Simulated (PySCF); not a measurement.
Input file:

```
{"job": {"kind": "uv", "xc": "wB97X-D", "basis": "def2-SVPD", "nstates": 8, "ntriplets": 3}, "charge": 0, "multiplicity": 1}
N     -3.022212    -0.702377    -1.128396
C     -2.534534     0.120639    -0.500948
C     -1.896533     1.101870     0.320971
S     -1.437145     0.382917     1.953234
Si    -0.408620    -1.440644     1.363309
Si     1.157151    -0.938507    -0.276829
Si     2.439597     0.967257     0.097011
H     -2.582808     1.921755     0.537872
H     -0.996717     1.485993    -0.165206
H      0.128772    -1.800737     2.671873
H     -1.479973    -2.383707     1.049625
H      0.447831    -0.832076    -1.563754
H      1.995416    -2.137765    -0.412279
H      3.418248     0.758740     1.164194
H      1.595450     2.096071     0.505867
H      3.168478     1.409514    -1.092989
```

Command:

```sh
OMP_NUM_THREADS=1 python probes_run.py task.json out
```

Geometry: GFN2-xTB.

All numbers below come from wB97X-D/def2-SVPD, SCF density, gas phase (PySCF).

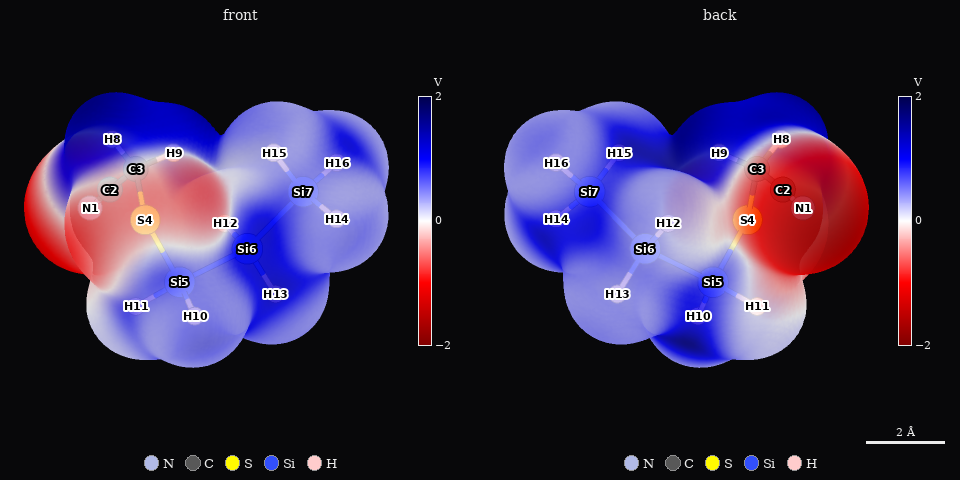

C2H9NSSi3. The electrostatic potential painted on the density surface at 0.002 e/bohr³, seen from the front and from behind; the colour scale runs from red (negative) to blue (positive).

Which sites attract a positive test charge, and which a negative one?

Answer. A positive charge is drawn to the negative regions and a negative charge to the positive ones. The most negative region (about −1.7 V, or −39 kcal/mol for a unit charge) lies over N1, the most positive (about +1.6 V, or +37 kcal/mol for a unit charge) over Si5, Si6, H8 and H9. N1 is a likely acceptor of a hydrogen bond.

Timing: the TDDFT wB97X-D/def2-SVPD run behind this (16 atoms in its input) needed 1.9 min of wall time on one thread of Arm Neoverse N1, with a peak memory of 0.99 GiB. The host was shared with other jobs, which can slow a run.
